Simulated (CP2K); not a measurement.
**GFN2-xTB run of PH3 (phosphine)**

What is the energy change on altering one bond length of PH3 (phosphine) at GFN2-xTB? 

The calculation is run with CP2K 2026.2.

5 further runs of the same task are left out: 3 that didn't finish, 2 set aside as unsound or not needed.

### 1 Starting point

The species is PH3 (4 atoms), meant as a singlet with charge 0. SMILES: `P`. The shape is that of a PBE0-D4/def2-TZVP optimisation.

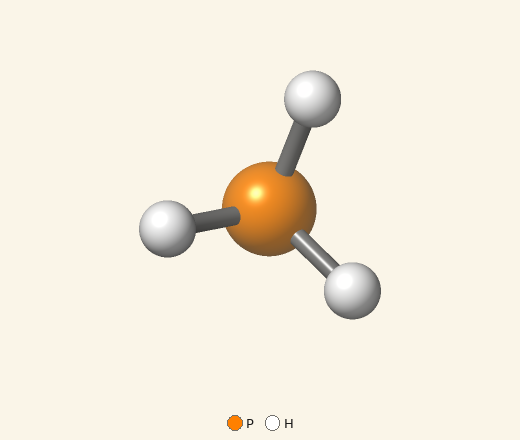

Viewed from a chosen angle; phosphorus orange, hydrogen white.

### 2 A single-point energy at GFN2-xTB

Contents of molecule.xyz:

```xyz
4

P      0.346000    -0.326500    -0.332800
H      0.630900    -0.034000     1.027000
H     -1.005500    -0.663000    -0.057200
H      0.028700     1.023500    -0.636900
```

Contents of molecule.inp:

```
&GLOBAL
 PROJECT_NAME molecule
 RUN_TYPE ENERGY
 PRINT_LEVEL MEDIUM
&END GLOBAL

&FORCE_EVAL
 METHOD QUICKSTEP
 &DFT
  CHARGE 0
  MULTIPLICITY 1
  &QS
   METHOD XTB
   EPS_DEFAULT 1.0E-10
   &XTB
    GFN_TYPE TBLITE
    &TBLITE
     METHOD GFN2
    &END TBLITE
    CHECK_ATOMIC_CHARGES F
   &END XTB
  &END QS
  &POISSON
   PERIODIC NONE
   POISSON_SOLVER ANALYTIC
  &END POISSON
  &SCF
   SCF_GUESS ATOMIC
   EPS_SCF 1.0E-07
   MAX_SCF 150
   ADDED_MOS 2
   &DIAGONALIZATION
    ALGORITHM STANDARD
   &END DIAGONALIZATION
   &MIXING
    METHOD DIRECT_P_MIXING
    ALPHA 0.4
   &END MIXING
  &END SCF
  &PRINT
   &MOMENTS
    PERIODIC F
    REFERENCE COM
    MAX_MOMENT 1
   &END MOMENTS
   &MO ON
    ENERGIES T
    OCCUPATION_NUMBERS T
    NDIGITS 6
    &EACH
     QS_SCF 0
    &END EACH
    ADD_LAST NUMERIC
   &END MO
   &HIRSHFELD OFF
   &END HIRSHFELD
  &END PRINT
 &END DFT
 &SUBSYS
  &CELL
   ABC [angstrom] 13.6 13.7 13.7
   PERIODIC NONE
  &END CELL
  &TOPOLOGY
   COORD_FILE_NAME molecule.xyz
   COORD_FILE_FORMAT XYZ
   &CENTER_COORDINATES
   &END CENTER_COORDINATES
  &END TOPOLOGY
 &END SUBSYS
&END FORCE_EVAL
```

On the command line:

```sh
$ OMP_NUM_THREADS=1 cp2k.psmp -i molecule.inp -o molecule.out
```

Standard output, shortened:

```text
CP2K| version string:                                       CP2K version 2026.2
[...]
 GLOBAL| Method name                                                        CP2K
[...]
 GLOBAL| Run type                                                         ENERGY
[...]
                             - Atoms:                                          4
[...]
                             - Spherical basis functions:                     12
[...]
 Number of electrons:                                                          8
[...]
  *** SCF run converged in    10 steps ***
[...]
  Fermi energy:                                                -0.23847945293734
[...]
 TB_DIPOLE| Moment [Debye]         -0.24146058       0.22791912       0.23218267
 TB_DIPOLE| Derivative [a.u.]       0.00000000       0.00000000       0.00000000
[...]
 ENERGY| Total FORCE_EVAL ( QS ) energy [hartree]             -4.027739486124932
[...]
```

Wall time 0.74 s (1 thread of AMD EPYC 9R45 (Zen 5), shared host); peak memory 0.19 GiB.

### 3 The distorted shape, same level

Contents of molecule.xyz:

```xyz
4

P      0.504648    -1.001493    -0.180752
H      0.789548    -0.708993     1.179048
H     -0.846852    -1.337993     0.094848
H      0.028700     1.023500    -0.636900
```

Contents of gas.inp:

```
&GLOBAL
    PROJECT_NAME gas
    RUN_TYPE ENERGY
    PRINT_LEVEL MEDIUM
&END GLOBAL

&FORCE_EVAL
    METHOD QS
    &DFT
        &QS
            METHOD XTB
            EPS_DEFAULT 1.0E-10
            &XTB
                GFN_TYPE TBLITE
                &TBLITE
                    METHOD GFN2
                &END TBLITE
                CHECK_ATOMIC_CHARGES F
            &END XTB
        &END QS
        &POISSON
            PERIODIC NONE
            POISSON_SOLVER ANALYTIC
        &END POISSON
        &SCF
            SCF_GUESS ATOMIC
            EPS_SCF 1.0E-07
            MAX_SCF 150
            ADDED_MOS 2
            &DIAGONALIZATION
                ALGORITHM STANDARD
            &END DIAGONALIZATION
            &MIXING
                METHOD DIRECT_P_MIXING
                ALPHA 0.4
            &END MIXING
        &END SCF
        &PRINT
            &MOMENTS
                PERIODIC F
                REFERENCE COM
                MAX_MOMENT 1
            &END MOMENTS
            &MO ON
                ENERGIES T
                OCCUPATION_NUMBERS T
                NDIGITS 6
                &EACH
                    QS_SCF 0
                &END EACH
                ADD_LAST NUMERIC
            &END MO
            &HIRSHFELD OFF
            &END HIRSHFELD
        &END PRINT
    &END DFT
    &SUBSYS
        &CELL
            ABC 13.6 14.4 13.8
            PERIODIC NONE
        &END CELL
        &TOPOLOGY
            COORD_FILE_NAME molecule.xyz
            COORD_FILE_FORMAT XYZ
            &CENTER_COORDINATES
            &END CENTER_COORDINATES
        &END TOPOLOGY
    &END SUBSYS
&END FORCE_EVAL
```

On the command line:

```sh
$ OMP_NUM_THREADS=1 cp2k.psmp gas.inp > gas.out
```

Standard output, shortened:

```text
CP2K| version string:                                       CP2K version 2026.2
[...]
 GLOBAL| Method name                                                        CP2K
[...]
 GLOBAL| Run type                                                         ENERGY
[...]
                             - Atoms:                                          4
[...]
                             - Spherical basis functions:                     12
[...]
 Number of electrons:                                                          8
[...]
  *** SCF run converged in    13 steps ***
[...]
  Fermi energy:                                                -0.32927402960834
[...]
 TB_DIPOLE| Moment [Debye]          0.07365769      -1.18850269       0.57814800
 TB_DIPOLE| Derivative [a.u.]       0.00000000       0.00000000       0.00000000
[...]
 ENERGY| Total FORCE_EVAL ( QS ) energy [hartree]             -3.963803706183457
[...]
```

Run time: 0.74 s. Hardware: 1 thread of AMD EPYC 9R45 (Zen 5), shared host; peak memory 0.19 GiB.

### 4 Outcome

At GFN2-xTB:

```
                                                         quantity        value
                                        first shape: total energy  -4.02774 Eh
           first shape: dipole moment (from atomic charges alone)       0.41 D
                                         first shape: HOMO energy    -11.35 eV
                                         first shape: LUMO energy     -5.56 eV
                                       first shape: HOMO–LUMO gap      5.79 eV
                                    distorted shape: total energy  -3.96380 Eh
       distorted shape: dipole moment (from atomic charges alone)       1.32 D
                                     distorted shape: HOMO energy    -10.82 eV
                                     distorted shape: LUMO energy     -8.05 eV
                                   distorted shape: HOMO–LUMO gap      2.77 eV
energy change with the P1–H4 bond stretched from 1.420 to 2.130 Å     1.740 eV
```

**Reading.** One bond (distorted shape) is far stretched, which a spin-restricted single reference describes badly. With the P1–H4 bond stretched from 1.420 to 2.130 Å the energy rises by 1.74 eV (168 kJ/mol). The first shape isn't relaxed at this level, so the change isn't measured from a minimum. A restricted reference can't describe the breaking bond well at this length. The dipole (first shape) comes from point charges on the atoms alone, without atomic dipoles, so it is partial. The dipole (distorted shape) comes from point charges on the atoms alone, without atomic dipoles, so it is partial.
